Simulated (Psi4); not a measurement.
# M06-2X/def2-SVP run of C2H5NO (Acetaldoxime)

Aim: the energy change on altering one bond length of C2H5NO (Acetaldoxime) at M06-2X/def2-SVP, from 2 runs. 

The calculation is run with Psi4 1.11.

## (1) The system as given

The species is C2H5NO (9 atoms), meant as a singlet with charge 0. SMILES: `C/C=N/O`. The shape is that of a PBE0-D4/def2-TZVP optimisation. This is one conformer, not always the lowest.

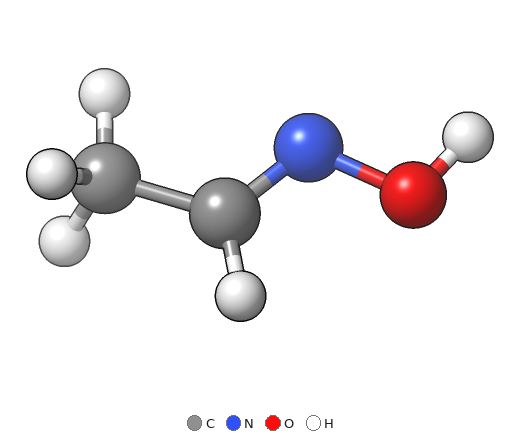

The structure, seen from a chosen angle (carbon grey, nitrogen blue, oxygen red, hydrogen white).

## (2) Energy and forces at M06-2X/def2-SVP

Contents of job.in:

```
memory 1600 MB

molecule geom {
  C     -0.999280     0.587920     0.688160
  C     -0.158930    -0.219510    -0.230580
  N      1.101880    -0.122630    -0.187900
  O      1.712900    -0.949740    -1.116540
  H     -1.619700    -0.060530     1.313900
  H     -0.373670     1.207730     1.329990
  H     -1.679180     1.232480     0.123170
  H     -0.631750    -0.898110    -0.944170
  H      2.647720    -0.777630    -0.976020
  units angstrom
  symmetry c1
  no_reorient
  no_com
}

set {
  puream               true
  e_convergence        1e-09
  d_convergence        1e-08
  scf_type             pk
  dft_radial_points    99
  dft_spherical_points 590
}

e_tot, wfn = gradient('m06-2x/def2-SVP', return_wfn=True)
oeprop(wfn, 'WIBERG_LOWDIN_INDICES', 'DIPOLE', 'QUADRUPOLE', title='M06-2X')
print_variables()
```

Command:

```
$ psi4 -i job.in -o job.out -n 1
```

job.out:

```text
[...]
  Running in c1 symmetry.
[...]
  Nuclear repulsion =  118.021263467320495
[...]
  Multiplicity = 1
[...]
  Nalpha       = 16
  Nbeta        = 16
[...]
    Number of basis functions: 81
[...]
   @RKS iter   1:  -208.72286207749386   -3.98598e-01   6.71731e-03 DIIS/ADIIS
[...]
   @RKS iter  12:  -208.87599191931810   -1.16529e-12   3.46552e-09 DIIS
[...]
    Orbital Energies [Eh]
    ---------------------
    Doubly Occupied:
       1A    -19.659785     2A    -14.802758     3A    -10.583365
       4A    -10.554579     5A     -1.190221     6A     -0.959135
       7A     -0.809388     8A     -0.639779     9A     -0.610930
      10A     -0.535432    11A     -0.508358    12A     -0.468855
      13A     -0.464895    14A     -0.448174    15A     -0.342253
      16A     -0.316541
[...]
  @RKS Final Energy:  -208.87599191931810
   => Energetics <=
    Nuclear Repulsion Energy =            118.0212634673204946
    One-Electron Energy =                -516.8813383903939211
    Two-Electron Energy =                 203.5160314506967438
    DFT Exchange-Correlation Energy =     -13.5319484469414295
    Empirical Dispersion Energy =           0.0000000000000000
    VV10 Nonlocal Energy =                  0.0000000000000000
    Total Energy =                       -208.8759919193180963
[...]
  -Total Gradient:
     Atom            X                  Y                   Z
    ------   -----------------  -----------------  -----------------
       1        0.002723449821    -0.000503991733    -0.000689747722
       2       -0.000653699793    -0.001293570056    -0.001374869772
       3       -0.007370994661     0.005014681403     0.005812995699
       4        0.004584463851    -0.004567773437    -0.005187238102
       5        0.002291567391     0.002477212476    -0.002447747569
       6       -0.003241538293    -0.002401465144    -0.002445413829
       7        0.002523617431    -0.002528024052     0.002159821787
       8        0.001320417935     0.003582065292     0.003824459996
       9       -0.002170210705     0.000227159981     0.000354355281
[...]
 Multipole Moments:
 ------------------------------------------------------------------------------------
     Multipole            Electronic (a.u.)      Nuclear  (a.u.)        Total (a.u.)
 ------------------------------------------------------------------------------------
 L = 1.  Multiply by 2.5417464519 to convert [e a0] to [Debye]
 Dipole X            :        -24.4004004           24.2083743           -0.1920260
 Dipole Y            :         10.5500363          -10.4727299            0.0773064
 Dipole Z            :         12.6701482          -12.5766376            0.0935106
 Magnitude           :                                                    0.2271443
 L = 2.  Multiply by 1.3450342976 to convert [e a0^2] to [Debye ang]
 Quadrupole XX       :       -196.3086818          182.5040379          -13.8046438
 Quadrupole XY       :         75.1886173          -75.6722033           -0.4835861
[...]
```

It took 23 s on 1 thread of AMD EPYC 9R45 (Zen 5), shared host; peak memory 1.1 GiB.

## (3) The distorted shape at the same level

Contents of calc.py:

```python
import psi4

psi4.set_memory('1600 MB')
psi4.set_num_threads(1)
psi4.set_output_file('psi4.out', False)

geom = psi4.geometry("""
0 1
C
C 1 1.483986
N 2 1.265247 1 120.11571
O 3 1.385579 2 111.78489 1 179.99702
H 1 1.094056 2 110.65456 3 -120.77909
H 1 1.6346 5 109.01472 2 -121.62904
H 1 1.094045 5 106.98622 2 120.61924
H 2 1.092368 3 120.06118 4 -0.00047
H 4 0.960862 3 102.94959 2 179.9984
symmetry c1
no_reorient
no_com
""")

options = {'puream': True, 'e_convergence': 1e-09, 'd_convergence': 1e-08, 'scf_type': 'pk', 'dft_radial_points': 99, 'dft_spherical_points': 590}
psi4.set_options(options)

result, w = psi4.gradient("m06-2x/def2-SVP", molecule=geom, return_wfn=True)
psi4.oeprop(w, "QUADRUPOLE", "MULLIKEN_CHARGES", "DIPOLE", title="M06-2X")
print('gradient / Eh bohr^-1')
print(result.np.round(6))
print(f'energy = {w.energy():.10f} Eh')
for k, v in sorted(psi4.core.scalar_variables().items()):
    print(f'{k:45s} {v:18.10f}')
```

Command:

```
$ python calc.py
```

psi4.out (excerpt; [...] marks lines left out):

```text
[...]
  Running in c1 symmetry.
[...]
  Nuclear repulsion =  116.460075762778345
[...]
  Multiplicity = 1
[...]
  Nalpha       = 16
  Nbeta        = 16
[...]
    Number of basis functions: 81
[...]
   @RKS iter   1:  -208.62363071033352   -4.95816e-01   6.82586e-03 DIIS/ADIIS
[...]
   @RKS iter  12:  -208.79864589981079   -1.62004e-12   3.02900e-09 DIIS
[...]
  @RKS Final Energy:  -208.79864589981079
   => Energetics <=
    Nuclear Repulsion Energy =            116.4600757627783452
    One-Electron Energy =                -513.7101925701200571
    Two-Electron Energy =                 201.9234571547317216
    DFT Exchange-Correlation Energy =     -13.4719862472008014
    Empirical Dispersion Energy =           0.0000000000000000
    VV10 Nonlocal Energy =                  0.0000000000000000
    Total Energy =                       -208.7986458998107935
[...]
  -Total Gradient:
     Atom            X                  Y                   Z
    ------   -----------------  -----------------  -----------------
       1        0.000013408355     0.069909115882     0.027626499656
       2        0.000000787396     0.013602241988     0.006586757552
       3        0.000000269120     0.001695845462    -0.013636293566
       4        0.000000655281    -0.000380431975     0.008433289931
       5       -0.004854113599     0.004893328940     0.004603717885
       6       -0.000023059041    -0.090768982813    -0.034520164748
       7        0.004862335503     0.004888483581     0.004605778109
       8       -0.000000283995    -0.005452068149    -0.002230728336
       9        0.000000018340     0.001613461924    -0.001484853954
[...]
 Multipole Moments:
 ------------------------------------------------------------------------------------
[...]
  Mulliken Charges: (a.u.)
   Center  Symbol    Alpha    Beta     Spin     Total
       1     C     3.06080  3.06080  0.00000 -0.12159
       2     C     3.02322  3.02322  0.00000 -0.04643
       3     N     3.52464  3.52464  0.00000 -0.04927
       4     O     4.12616  4.12616  0.00000 -0.25232
       5     H     0.46321  0.46321  0.00000  0.07357
       6     H     0.46440  0.46440  0.00000  0.07120
       7     H     0.46322  0.46322  0.00000  0.07356
       8     H     0.47311  0.47311  0.00000  0.05378
       9     H     0.40125  0.40125  0.00000  0.19750
   Total alpha = 16.00000, Total beta = 16.00000, Total charge = -0.00000
```

The script printed:

```text
gradient / Eh bohr^-1
[[ 1.3000e-05  6.9909e-02  2.7626e-02]
 [ 1.0000e-06  1.3602e-02  6.5870e-03]
 [ 0.0000e+00  1.6960e-03 -1.3636e-02]
 [ 1.0000e-06 -3.8000e-04  8.4330e-03]
 [-4.8540e-03  4.8930e-03  4.6040e-03]
 [-2.3000e-05 -9.0769e-02 -3.4520e-02]
 [ 4.8620e-03  4.8880e-03  4.6060e-03]
 [-0.0000e+00 -5.4520e-03 -2.2310e-03]
 [ 0.0000e+00  1.6130e-03 -1.4850e-03]]
energy = -208.7986458998 Eh
CURRENT ENERGY                                   -208.7986458998
CURRENT REFERENCE ENERGY                         -208.7986458998
DD SOLVATION ENERGY                                 0.0000000000
DFT FUNCTIONAL TOTAL ENERGY                      -208.7986458998
DFT TOTAL ENERGY                                 -208.7986458998
DFT VV10 ENERGY                                     0.0000000000
DFT XC ENERGY                                     -13.4719862472
GRID ELECTRONS ALPHA                               16.0000003111
GRID ELECTRONS BETA                                16.0000003111
GRID ELECTRONS TOTAL                               32.0000006222
NUCLEAR REPULSION ENERGY                          116.4600757628
ONE-ELECTRON ENERGY                              -513.7101925701
PCM POLARIZATION ENERGY                             0.0000000000
PE ENERGY                                           0.0000000000
SCF ITERATION ENERGY                             -208.7986458998
SCF ITERATIONS                                     12.0000000000
SCF TOTAL ENERGY                                 -208.7986458998
TWO-ELECTRON ENERGY                               201.9234571547
XC GRID RADIAL POINTS                              99.0000000000
XC GRID SPHERICAL POINTS                          590.0000000000
XC GRID TOTAL POINTS                           498217.0000000000
```

It took 24 s on 1 thread of AMD EPYC 9R45 (Zen 5), shared host; peak memory 1.1 GiB.

## (4) Summary of results

Level: M06-2X/def2-SVP.

```
                                                         quantity          value
                                        first shape: total energy  -208.87599 Eh
                                       first shape: dipole moment         0.58 D
                                         first shape: HOMO energy       -8.61 eV
                                         first shape: LUMO energy        1.49 eV
                                       first shape: HOMO–LUMO gap       10.10 eV
                            first shape: largest force on an atom     0.547 eV/Å
                                    distorted shape: total energy  -208.79865 Eh
                                   distorted shape: dipole moment         0.55 D
                                     distorted shape: HOMO energy       -8.68 eV
                                     distorted shape: LUMO energy        0.98 eV
                                   distorted shape: HOMO–LUMO gap        9.66 eV
                        distorted shape: largest force on an atom     4.994 eV/Å
energy change with the C1–H6 bond stretched from 1.090 to 1.635 Å       2.105 eV
```

In words: With the C1–H6 bond stretched from 1.090 to 1.635 Å the energy rises by 2.10 eV (49 kcal/mol). The first shape isn't relaxed at this level, so the change isn't measured from a minimum. The largest force (first shape) is 0.55 eV/Å: the shape isn't a stationary point for this species at this level.
